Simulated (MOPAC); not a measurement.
## Geometry relaxation of SiN₂H₄F (charge −1) (part 1 of 2)

- system: SiN₂H₄F, charge −1, SMILES N[Si-](N)F
- method: AM1, closed shell, COSMO solvent chloroform (MOPAC 23.2.5)

The geometry comes from this level: GFN2-xTB.

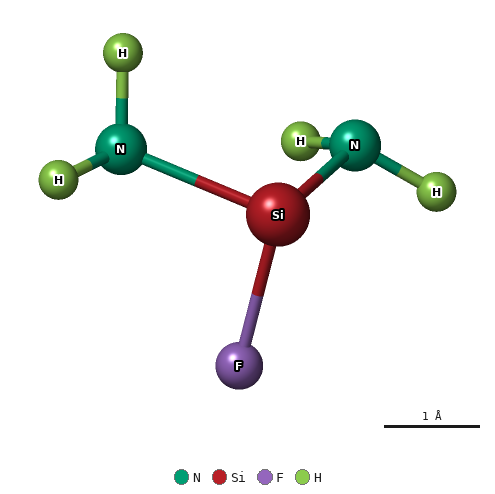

Figure 1. The input geometry (ball-and-stick view, seen at a tilt). Bond lengths as drawn: F–Si 1.75 Å, H–N 1.01 to 1.02 Å and N–Si 1.78 to 1.81 Å.

Input file (calc.py)
```python
from ase.calculators.mopac import MOPAC
from ase.vibrations import Vibrations
from ase.optimize import BFGS
from ase.io import read

atoms = read("mol.xyz")
mopac = MOPAC(label="job", method="AM1", task="1SCF GRADIENTS EPS=4.71 AUX(PRECISION=9) THREADS=1", charge=-1)
atoms.calc = mopac
opt = BFGS(atoms, trajectory="opt.traj")
done = opt.run(fmax=0.05, steps=80)
print("converged:", done)
energy = atoms.get_potential_energy()
print("energy / eV: %.6f" % energy)
print("forces (eV/A):")
for sym, f in zip(atoms.get_chemical_symbols(), atoms.get_forces()):
    print(f"{sym:2s} {f[0]:10.5f} {f[1]:10.5f} {f[2]:10.5f}")
print("dipole (e A):", atoms.get_dipole_moment().round(4))
homo, lumo = mopac.get_homo_lumo_levels()
print(f"HOMO {homo:.3f} eV, LUMO {lumo:.3f} eV, gap {lumo - homo:.3f} eV")
print("final positions (A):")
for atom in atoms:
    print(f"{atom.symbol:2s} {atom.x:11.6f} {atom.y:11.6f} {atom.z:11.6f}")
vib = Vibrations(atoms, name="vib", delta=0.01)
vib.run()
vib.summary()
```

File mol.xyz
```
8

N     -0.281310     1.373800    -0.294860
Si     0.237770    -0.229340    -0.873310
N      0.642260    -0.946060     0.743850
F     -1.295860    -1.066960    -1.011040
H     -0.855770     1.855070    -0.977850
H     -0.796580     1.361580     0.585090
H      1.404730    -0.438480     1.179350
H      0.944750    -1.909620     0.648780
```

Run on 1 thread of Arm Neoverse N1, 90 GiB of memory available, shared host.

Command:
```bash
export ASE_MOPAC_COMMAND="mopac PREFIX.mop > /dev/null 2>&1"
python calc.py
```

What the program printed
```
Step          Energy          fmax
BFGS:    0        -7.189381        3.768174
BFGS:    1        -7.467842        1.275009
BFGS:    2        -7.516816        0.975299
BFGS:    3        -7.581086        0.604291
BFGS:    4        -7.608163        0.561355
BFGS:    5        -7.640423        0.458757
BFGS:    6        -7.650220        0.296904
BFGS:    7        -7.657996        0.213224
BFGS:    8        -7.664695        0.226047
BFGS:    9        -7.670927        0.230346
BFGS:   10        -7.671590        0.167057
BFGS:   11        -7.675663        0.183585
BFGS:   12        -7.680201        0.173280
BFGS:   13        -7.684173        0.203327
BFGS:   14        -7.686480        0.161978
BFGS:   15        -7.688904        0.182192
BFGS:   16        -7.697766        0.322111
BFGS:   17        -7.709965        0.531871
BFGS:   18        -7.718350        1.175624
BFGS:   19        -7.751169        1.082046
BFGS:   20        -7.794197        0.484974
BFGS:   21        -7.752235        2.040622
BFGS:   22        -7.795117        1.275030
BFGS:   23        -7.839806        0.491890
BFGS:   24        -7.863896        0.371047
BFGS:   25        -7.873550        0.584195
BFGS:   26        -7.884062        0.384767
BFGS:   27        -7.894638        0.207682
BFGS:   28        -7.896404        0.208157
BFGS:   29        -7.898764        0.269170
BFGS:   30        -7.902582        0.193202
BFGS:   31        -7.901874        0.146376
BFGS:   32        -7.903699        0.177685
BFGS:   33        -7.906904        0.199767
BFGS:   34        -7.909488        0.210445
BFGS:   35        -7.912818        0.253319
BFGS:   36        -7.917912        0.243114
BFGS:   37        -7.925552        0.226372
BFGS:   38        -7.931387        0.235412
BFGS:   39        -7.936628        0.351031
BFGS:   40        -7.942999        0.364914
BFGS:   41        -7.951687        0.400973
BFGS:   42        -7.947682        1.540563
BFGS:   43        -7.974356        0.750817
BFGS:   44        -7.982827        0.262602
BFGS:   45        -7.988043        0.550842
BFGS:   46        -7.992402        0.360258
BFGS:   47        -8.000262        0.183113
BFGS:   48        -8.003141        0.479465
BFGS:   49        -8.009608        0.203708
BFGS:   50        -8.012746        0.189109
BFGS:   51        -8.017273        0.206011
BFGS:   52        -8.018845        0.082439
BFGS:   53        -8.020433        0.086900
BFGS:   54        -8.019861        0.076001
BFGS:   55        -8.020022        0.093100
BFGS:   56        -8.019522        0.061539
BFGS:   57        -8.020300        0.077805
BFGS:   58        -8.020614        0.062000
BFGS:   59        -8.021371        0.040885
converged: True
energy / eV: -8.021371
forces (eV/A):
N     0.01512   -0.02382    0.02423
Si   -0.00054   -0.01659   -0.00149
N    -0.01143   -0.01278   -0.01857
F    -0.00008    0.01926    0.00525
H    -0.00440    0.02209   -0.00503
H    -0.02257    0.01544   -0.01506
H    -0.00268    0.01210    0.03749
H     0.02657   -0.01571   -0.02681
dipole (e A): [0.1616 0.1945 0.5178]
HOMO -4.665 eV, LUMO 4.632 eV, gap 9.297 eV
final positions (A):
N    -0.537774    1.300198   -0.441212
Si   -0.170866   -0.366670   -0.705044
N     0.923009   -0.923685    0.510804
F    -1.587263   -1.213199   -0.527423
H    -0.224090    2.004911   -1.049561
H    -0.783518    1.666689    0.437432
H     0.689930   -0.965319    1.464678
H     1.690562   -1.502934    0.310336
---------------------
  #    meV     cm^-1
---------------------
  0    7.7i     62.3i
  1    5.4i     43.3i
  2    1.7i     14.1i
  3    0.6i      4.5i
  4    2.0      16.0
  5    5.9      47.5
  6   18.0     145.6
  7   24.6     198.8
  8   29.7     239.6
  9   36.3     293.0
 10   40.0     322.5
 11   41.4     333.5
 12   49.0     395.2
 13  102.5     826.5
 14  104.9     845.8
 15  106.7     860.9
 16  112.0     903.2
 17  129.8    1046.7
 18  214.1    1726.8
 19  214.5    1730.2
 20  439.8    3546.9
 21  440.0    3548.6
 22  447.4    3608.2
 23  447.8    3611.4
---------------------
Zero-point energy: 1.503 eV
```

Trajectory as extended XYZ (Å, eV, eV/Å), 26 of the 60 frames kept, from step=0 to step=59
```
8
Properties=species:S:1:pos:R:3:forces:R:3 step=0 energy=-7.18938
N    -0.2813    1.3738   -0.2949   -1.2059   0.3078  -0.3761
Si    0.2378   -0.2293   -0.8733   -3.4124  -1.2250   1.0267
N     0.6423   -0.9461    0.7439    2.0214  -0.6088  -0.1916
F    -1.2959   -1.0670   -1.0110    2.4078   1.3498  -0.3996
H    -0.8558    1.8551   -0.9778    0.6024  -0.1805   0.7064
H    -0.7966    1.3616    0.5851    0.6318   0.0973  -0.9879
H     1.4047   -0.4385    1.1793   -0.7233  -0.4907  -0.0808
H     0.9447   -1.9096    0.6488   -0.3219   0.7501   0.3030
8
Properties=species:S:1:pos:R:3:forces:R:3 step=2 energy=-7.51682
N    -0.3023    1.3724   -0.3035   -0.1405  -0.0858  -0.2365
Si    0.1711   -0.2472   -0.8395    0.0500   0.2677   0.6397
N     0.6845   -0.9553    0.7313    0.4557  -0.0771  -0.3405
F    -1.2585   -1.0462   -1.0268   -0.6902  -0.4125  -0.5519
H    -0.8472    1.8587   -0.9671   -0.0045   0.3368  -0.0304
H    -0.7838    1.3666    0.5646    0.0322   0.2425  -0.0183
H     1.3948   -0.4468    1.1833    0.1662   0.0138   0.3232
H     0.9414   -1.9023    0.6577    0.1310  -0.2854   0.2149
8
Properties=species:S:1:pos:R:3:forces:R:3 step=5 energy=-7.64042
N    -0.3345    1.3701   -0.3237   -0.1377   0.0100   0.0975
Si    0.1152   -0.2538   -0.7790    0.0030  -0.1380  -0.4375
N     0.7653   -0.9726    0.6941   -0.0087  -0.0541   0.0225
F    -1.2945   -1.0724   -1.0960    0.0390  -0.0758   0.0795
H    -0.8451    1.9092   -0.9739    0.0767   0.1023  -0.0354
H    -0.7770    1.4093    0.5589   -0.1129   0.3291   0.1192
H     1.4104   -0.4537    1.2283   -0.0252  -0.1653   0.0404
H     0.9602   -1.9361    0.6913    0.1658  -0.0080   0.1139
8
Properties=species:S:1:pos:R:3:forces:R:3 step=7 energy=-7.65800
N    -0.3500    1.3699   -0.3226   -0.1062  -0.1831   0.0254
Si    0.1054   -0.2626   -0.7914    0.0481   0.1085   0.0180
N     0.7813   -0.9800    0.6859   -0.0926   0.0066  -0.1476
F    -1.3021   -1.0846   -1.1065    0.0968  -0.0560   0.1547
H    -0.8397    1.9271   -0.9779    0.1374  -0.0295   0.0735
H    -0.7830    1.4396    0.5656   -0.0434   0.1986  -0.0573
H     1.4131   -0.4645    1.2414   -0.1254  -0.1142  -0.0896
H     0.9749   -1.9449    0.7055    0.0853   0.0691   0.0229
8
Properties=species:S:1:pos:R:3:forces:R:3 step=9 energy=-7.67093
N    -0.3658    1.3595   -0.3187   -0.0597  -0.0751   0.0076
Si    0.1064   -0.2618   -0.8041   -0.0181   0.0885   0.2119
N     0.7812   -0.9849    0.6740    0.0279  -0.0166  -0.0889
F    -1.2993   -1.0958   -1.0987    0.0826  -0.0602   0.1101
H    -0.8266    1.9348   -0.9763    0.1242  -0.0031  -0.0055
H    -0.7909    1.4708    0.5681   -0.0020   0.0225  -0.0578
H     1.4060   -0.4776    1.2421   -0.1246   0.0725  -0.0692
H     0.9891   -1.9450    0.7136   -0.0303  -0.0285  -0.1083
8
Properties=species:S:1:pos:R:3:forces:R:3 step=12 energy=-7.68020
N    -0.3925    1.3450   -0.3139    0.0170   0.1676   0.0405
Si    0.0992   -0.2551   -0.7910   -0.0500  -0.0985  -0.0991
N     0.7940   -0.9957    0.6505    0.1039  -0.0078   0.0706
F    -1.2887   -1.1200   -1.0797   -0.0446  -0.0969   0.0534
H    -0.7941    1.9485   -0.9797    0.0921   0.0592  -0.0953
H    -0.8015    1.5089    0.5672   -0.0645  -0.0648   0.0734
H     1.3833   -0.4785    1.2400   -0.0169   0.1106   0.0906
H     1.0003   -1.9531    0.7066   -0.0369  -0.0693  -0.1341
8
Properties=species:S:1:pos:R:3:forces:R:3 step=14 energy=-7.68648
N    -0.4199    1.3423   -0.3082    0.0814   0.0554   0.0018
Si    0.0826   -0.2556   -0.7780   -0.0665  -0.0460  -0.1403
N     0.8220   -1.0073    0.6279    0.0561   0.1060  -0.0221
F    -1.2841   -1.1547   -1.0604   -0.0981  -0.0521   0.0696
H    -0.7524    1.9708   -0.9906    0.0894   0.0083   0.0330
H    -0.8171    1.5447    0.5705   -0.0727  -0.0951  -0.0324
H     1.3591   -0.4711    1.2486   -0.0038  -0.0736   0.1345
H     1.0099   -1.9689    0.6902    0.0141   0.0972  -0.0440
8
Properties=species:S:1:pos:R:3:forces:R:3 step=17 energy=-7.70997
N    -0.4471    1.3481   -0.2974    0.1220  -0.4862  -0.1777
Si    0.0362   -0.2637   -0.7797   -0.0534   0.1461   0.2621
N     0.8896   -0.9979    0.5741    0.0740   0.2060  -0.3611
F    -1.2958   -1.2381   -0.9859   -0.0074   0.2306   0.1443
H    -0.6369    2.0128   -1.0033    0.0049  -0.0164   0.3021
H    -0.8703    1.5788    0.5656    0.0056  -0.0905  -0.3187
H     1.2985   -0.4678    1.2954   -0.1911  -0.3492  -0.0363
H     1.0258   -1.9723    0.6312    0.0454   0.3597   0.1854
8
Properties=species:S:1:pos:R:3:forces:R:3 step=19 energy=-7.75117
N    -0.4326    1.3497   -0.3006   -0.1333  -1.0423   0.2582
Si   -0.0157   -0.2737   -0.7929    0.1082   0.1039   0.5703
N     0.9643   -0.9435    0.5148    0.1989  -0.1034  -0.4978
F    -1.3233   -1.3040   -0.8764    0.1314   0.4995   0.1616
H    -0.5097    2.0370   -0.9877   -0.1594   0.4375  -0.0194
H    -0.9341    1.5520    0.5334    0.1803   0.0474  -0.5214
H     1.2209   -0.4888    1.3522   -0.3973  -0.2079  -0.2394
H     1.0302   -1.9287    0.5572    0.0712   0.2654   0.2879
8
Properties=species:S:1:pos:R:3:forces:R:3 step=21 energy=-7.75223
N    -0.4776    1.3064   -0.3118   -0.2139   1.4893  -0.8515
Si   -0.0788   -0.2833   -0.7592    0.1901  -0.5508  -0.0590
N     1.0967   -0.9016    0.4059    0.0150   0.3575   2.0090
F    -1.3371   -1.3727   -0.7389    0.1180   0.5034   0.1141
H    -0.3404    2.0888   -0.9514   -0.2368  -1.1200   0.9024
H    -1.0035    1.5873    0.4711    0.1079  -0.1016  -0.0433
H     1.0805   -0.5388    1.3861   -0.1534  -0.4263  -1.9435
H     1.0602   -1.8862    0.4983    0.1732  -0.1516  -0.1282
8
Properties=species:S:1:pos:R:3:forces:R:3 step=24 energy=-7.86390
N    -0.4743    1.3155   -0.3159   -0.1518   0.2502  -0.2281
Si   -0.0376   -0.2799   -0.7606    0.1293  -0.1096  -0.1408
N     1.0522   -0.9284    0.4503    0.3060  -0.0096   0.1770
F    -1.3298   -1.3203   -0.7973   -0.0978   0.2186   0.1297
H    -0.4245    2.0646   -0.9572    0.0084  -0.1300   0.0965
H    -0.9657    1.5800    0.4908   -0.0172  -0.0869   0.1038
H     1.1256   -0.5217    1.3508   -0.2466   0.0238  -0.1510
H     1.0541   -1.9097    0.5391    0.0697  -0.1565   0.0129
8
Properties=species:S:1:pos:R:3:forces:R:3 step=26 energy=-7.88406
N    -0.4874    1.3069   -0.3262   -0.1027   0.3292  -0.1706
Si   -0.0361   -0.2848   -0.7604    0.0611  -0.1221  -0.2077
N     1.0914   -0.9175    0.4320    0.0408  -0.0506   0.1935
F    -1.3358   -1.3162   -0.7439   -0.0585   0.1599   0.0860
H    -0.3850    2.0691   -0.9440   -0.0091  -0.1283   0.0547
H    -0.9837    1.5749    0.4764    0.0113  -0.1067   0.1088
H     1.0722   -0.5309    1.3441   -0.0916   0.0837  -0.0284
H     1.0645   -1.9014    0.5220    0.1487  -0.1651  -0.0364
8
Properties=species:S:1:pos:R:3:forces:R:3 step=28 energy=-7.89640
N    -0.4954    1.3063   -0.3363    0.0093  -0.1972   0.0485
Si   -0.0211   -0.2893   -0.7758   -0.0297   0.0658  -0.0231
N     1.1046   -0.9176    0.4324   -0.1498  -0.0628  -0.1045
F    -1.3418   -1.2922   -0.7092   -0.0407   0.0705   0.0288
H    -0.3755    2.0667   -0.9394   -0.0091   0.1767  -0.1096
H    -0.9884    1.5591    0.4759    0.0758  -0.0849  -0.0131
H     1.0391   -0.5278    1.3372   -0.0235   0.0533   0.1629
H     1.0786   -1.9052    0.5152    0.1676  -0.0214   0.0100
```

The MOPAC run behind this (8 atoms in its input) needed 5.4 s (wall time) on one thread of Arm Neoverse N1. The machine was shared, so the time is rough.
